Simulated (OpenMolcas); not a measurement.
**AlHBr (SMILES [AlH][Br]) at 6 levels**

Wanted: a comparison of 6 runs (UHF/STO-3G, UB3LYP/6-31G*, UPBE0/6-31G*, UPBE0/def2-SVP, UTPSS/6-311G**) of AlHBr. 

The calculation is run with OpenMolcas 26.06.

3 further runs of the same task are left out: 3 for a known fault of the program.

## Step 1: The molecule

AlHBr has 3 atoms, charge 0, and is taken as a doublet. SMILES: `[AlH][Br]`. Geometry: relaxed at PBE0-D4/def2-TZVP.

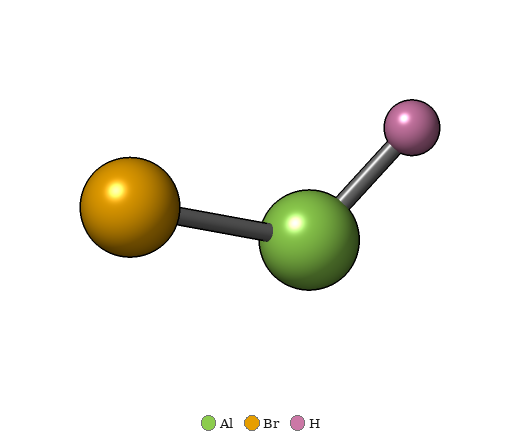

The structure, seen from a chosen angle (aluminium green, bromine amber, hydrogen pink).

## Step 2: Energy and gradient at UHF/STO-3G (run 1)

mol.inp reads:

```
* AlBrH Hartree-Fock

&GATEWAY
  BASLIB = $CurrDir
  COORD
  3
  angstrom
  Al      -0.296700      -0.628000      -0.239100
  Br       1.584500       0.008600       0.871100
  H       -1.298900       0.554600      -0.645300
  BASIS = STO-3G
  GROUP = NoSym

&SEWARD

&SCF
  UHF
  SPIN = 2
  THRESHOLDS = 1e-10 1e-07 1e-07 1e-05
  PRORBITALS = 1 1

&ALASKA
```

The basis set STO-3G is read from a file made from the Basis Set Exchange's data (not shown).

On the command line:

```
$ export MOLCAS_MEM=1860
$ pymolcas mol.inp > mol.log
```

Output:

```text
--- Start Module: gateway ---
[...]
--- Stop Module: gateway /rc=_RC_ALL_IS_WELL_ ---
[...]
      Basis functions           28
[...]
--- Start Module: scf ---
[...]
       Convergence after  13 Iterations
[...]
::    Total SCF energy                              -2784.2669695418
[...]
      Total spin, S                                     0.5042927529
[...]
      Total electronic charge=   49.000000
      Total            charge=   -0.000000
[...]
      Dipole Moment (debye):
      Origin of the operator (angstrom)=    1.0825   -0.1469    0.5766
                   X= -2.6369E+00               Y= -2.2807E+00               Z= -1.7252E+00           Total=  3.8899E+00
      Quadrupole Moment (debye*angstrom):
[...]
--- Stop Module: scf /rc=_RC_ALL_IS_WELL_ ---
--- Start Module: alaska ---
[...]
 *              Molecular gradients               *
 **************************************************
  Irreducible representation: a
 ------------------------------------------------------------------------------------------
                              X                       Y                       Z
 ------------------------------------------------------------------------------------------
  AL1               1.22668912661190E-02   -2.85176060037760E-02    3.26235837674282E-03
  BR2               1.52870817779522E-02    1.98611573105545E-03    8.63376766974788E-03
  H3               -2.75539730440566E-02    2.65314902727249E-02   -1.18961260464792E-02
 ------------------------------------------------------------------------------------------
--- Stop Module: alaska /rc=_RC_ALL_IS_WELL_ ---
[...]
```

It took 1.8 s on 1 thread of Arm Neoverse V2, shared host; peak memory 0.37 GiB.

## Step 3: Energy and forces at UB3LYP/6-31G(d) (spherical functions) (run 2)

job.inp reads:

```
&GATEWAY
 BasLib = $CurrDir
 Coord
 3
 bohr
 Al    -0.56068174    -1.18674801    -0.45183352
 Br     2.99427104     0.01625164     1.64614043
 H     -2.45456526     1.04804211    -1.21944027
 Basis = 6-31Gs
 Group = NoSym

&SEWARD
 GridInput
 Grid=UltraFine
 End of Grid

&SCF
 UHF
 Spin = 2
 KSDFT = B3LYP
 Thresholds = 1e-10 1e-07 1e-07 1e-05
 PrOrbitals = 1 2

&ALASKA
```

The basis set 6-31G* is read from a file made from the Basis Set Exchange's data (not shown).

On the command line:

```
$ export MOLCAS_MEM=1860
$ pymolcas job.inp > job.log
```

Output:

```text
--- Start Module: gateway ---
[...]
--- Stop Module: gateway /rc=_RC_ALL_IS_WELL_ ---
[...]
      Basis functions           52
[...]
--- Start Module: scf ---
[...]
       Convergence after  14 Iterations
[...]
::    Total KS-DFT energy                           -2816.9240028607
[...]
      Total spin, S                                     0.5012816728
[...]
      Total electronic charge=   49.000000
      Total            charge=   -0.000000
[...]
      Dipole Moment (debye):
      Origin of the operator (angstrom)=    1.0825   -0.1469    0.5766
                   X= -1.3292E+00               Y= -7.5136E-01               Z= -8.2115E-01           Total=  1.7337E+00
      Quadrupole Moment (debye*angstrom):
[...]
--- Stop Module: scf /rc=_RC_ALL_IS_WELL_ ---
[...]
--- Start Module: alaska ---
[...]
 *              Molecular gradients               *
 **************************************************
  Irreducible representation: a
 ------------------------------------------------------------------------------------------
                              X                       Y                       Z
 ------------------------------------------------------------------------------------------
  AL1               3.48401174437285E-03    2.97959087826172E-03    2.27530807974752E-03
  BR2              -4.47524032263757E-03   -1.61713813493325E-03   -2.65359038610846E-03
  H3                9.91228578221204E-04   -1.36245274332580E-03    3.78282306360278E-04
 ------------------------------------------------------------------------------------------
--- Stop Module: alaska /rc=_RC_ALL_IS_WELL_ ---
[...]
```

Run time: 9.6 s. Hardware: 1 thread of Arm Neoverse V2, shared host; peak memory 0.38 GiB.

Run 3 isn't shown in full; the table further down has it.

## Step 4: Energy and forces at UPBE0/def2-SVP (run 4)

run.inp reads:

```
&GATEWAY
  BASLIB=$CurrDir
  COORD
  3
  angstrom
  Al      -0.296700      -0.628000      -0.239100
  Br       1.584500       0.008600       0.871100
  H       -1.298900       0.554600      -0.645300
  BASIS=def2-SVP
  GROUP=NoSym

&SEWARD
  GRIDINPUT
  Grid=UltraFine
  End of Grid

&SCF
  UHF
  SPIN=2
  KSDFT=PBE0
  THRESHOLDS=1e-10 1e-07 1e-07 1e-05
  PRORBITALS=1 2

&ALASKA
```

The basis set def2-SVP is read from a file made from the Basis Set Exchange's data (not shown).

On the command line:

```
$ export MOLCAS_MEM=1860
$ pymolcas run.inp > run.log
```

Output:

```text
--- Start Module: gateway ---
[...]
--- Stop Module: gateway /rc=_RC_ALL_IS_WELL_ ---
[...]
      Basis functions           55
[...]
--- Start Module: scf ---
[...]
       Convergence after  13 Iterations
[...]
::    Total KS-DFT energy                           -2816.3961649746
[...]
      Total spin, S                                     0.5013496940
[...]
      Total electronic charge=   49.000000
      Total            charge=   -0.000000
[...]
      Dipole Moment (debye):
      Origin of the operator (angstrom)=    1.0825   -0.1469    0.5766
                   X= -1.1273E+00               Y= -7.8905E-01               Z= -7.1491E-01           Total=  1.5507E+00
      Quadrupole Moment (debye*angstrom):
[...]
--- Stop Module: scf /rc=_RC_ALL_IS_WELL_ ---
[...]
--- Start Module: alaska ---
[...]
 *              Molecular gradients               *
 **************************************************
  Irreducible representation: a
 ------------------------------------------------------------------------------------------
                              X                       Y                       Z
 ------------------------------------------------------------------------------------------
  AL1              -4.85797833988499E-04    5.90452235179839E-04   -1.94802941839711E-04
  BR2              -3.78996985133995E-04    6.57876849734507E-05   -2.00045017416883E-04
  H3                8.64794819119385E-04   -6.56239920151958E-04    3.94847959279465E-04
 ------------------------------------------------------------------------------------------
--- Stop Module: alaska /rc=_RC_ALL_IS_WELL_ ---
[...]
```

Run time: 8.4 s. Hardware: 1 thread of Arm Neoverse V2, shared host; peak memory 0.39 GiB.

Run 5 isn't shown in full; the table further down has it.

## Step 5: Energy and forces at UTPSS/6-311G(d,p) (run 6)

calc.input reads:

```
* AlBrH Kohn-Sham DFT
&GATEWAY
BASLIB = $CurrDir
COORD
3
angstrom
Al      -0.296700      -0.628000      -0.239100
Br       1.584500       0.008600       0.871100
H       -1.298900       0.554600      -0.645300
BASIS = 6-311Gss
GROUP = NoSym
&SEWARD
GRIDINPUT
Grid=UltraFine
End of Grid
&SCF
UHF
SPIN = 2
KSDFT = 2
1.0 MGGA_X_TPSS
1.0 MGGA_C_TPSS
THRESHOLDS = 1e-10 1e-07 1e-07 1e-05
PRORBITALS = 0
&ALASKA
```

The basis set 6-311G** is read from a file made from the Basis Set Exchange's data (not shown).

On the command line:

```
$ export MOLCAS_MEM=1860
$ pymolcas calc.input > calc.log
```

Output:

```text
--- Start Module: gateway ---
[...]
--- Stop Module: gateway /rc=_RC_ALL_IS_WELL_ ---
[...]
      Basis functions           76
[...]
--- Start Module: scf ---
[...]
       Convergence after  14 Iterations
[...]
::    Total KS-DFT energy                           -2817.0966580917
[...]
      Total spin, S                                     0.5013512920
[...]
      Total electronic charge=   49.000000
      Total            charge=   -0.000000
[...]
      Dipole Moment (debye):
      Origin of the operator (angstrom)=    1.0825   -0.1469    0.5766
                   X= -1.2061E+00               Y= -7.9388E-01               Z= -7.5872E-01           Total=  1.6311E+00
      Quadrupole Moment (debye*angstrom):
[...]
--- Stop Module: scf /rc=_RC_ALL_IS_WELL_ ---
[...]
--- Start Module: alaska ---
[...]
 *              Molecular gradients               *
 **************************************************
  Irreducible representation: a
 ------------------------------------------------------------------------------------------
                              X                       Y                       Z
 ------------------------------------------------------------------------------------------
  AL1               8.14367585689979E-03    1.62798514111735E-02    6.45241419835152E-03
  BR2              -1.74559700928540E-02   -5.71744415480335E-03   -1.02786414316594E-02
  H3                9.31229423595781E-03   -1.05624072563564E-02    3.82622723329806E-03
 ------------------------------------------------------------------------------------------
--- Stop Module: alaska /rc=_RC_ALL_IS_WELL_ ---
[...]
```

Wall time 17 s (1 thread of Arm Neoverse V2, shared host); peak memory 0.43 GiB.

## Step 6: All runs side by side

```csv
run,level,integration grid,Cartesian functions,energy (Eh),dipole moment (D),HOMO energy (eV),LUMO energy (eV),wall time
1,UHF/STO-3G,–,no,-2784.266970,3.89,-5.36,6.14,1.8 s
2,UB3LYP/6-31G* (spherical functions),UltraFine,no,-2816.924003,1.73,-5.84,-3.13,9.6 s
3,UPBE0/6-31G* (spherical functions),UltraFine,no,-2816.462893,1.78,-6.10,-2.77,9.3 s
4,UPBE0/def2-SVP,UltraFine,no,-2816.396165,1.55,-6.04,-2.75,8.4 s
5,UB3LYP/6-31G* (Cartesian functions),UltraFine,yes,-2816.933985,1.73,-5.84,-3.13,11 s
6,UTPSS/6-311G**,UltraFine,no,-2817.096658,1.63,-5.28,-3.66,17 s
```

## Step 7: Outcome

| quantity | value |
| --- | --- |
| run 6: total energy | -2817.09666 Eh |
| run 6: dipole moment | 1.63 D |
| run 6: HOMO energy (highest over α and β) | -5.28 eV |
| run 6: LUMO energy (lowest over α and β) | -3.66 eV |
| run 6: ⟨S²⟩ | 0.753 |

What this shows: The dipole moment (its size) runs from 1.55 D (UPBE0/def2-SVP) to 3.89 D (UHF/STO-3G). The two ends differ in method and basis. Totals of different functionals can't be ranked against each other. In run 1 the basis is minimal, so the values are rough. All runs together took 57 s, the longest 17 s.
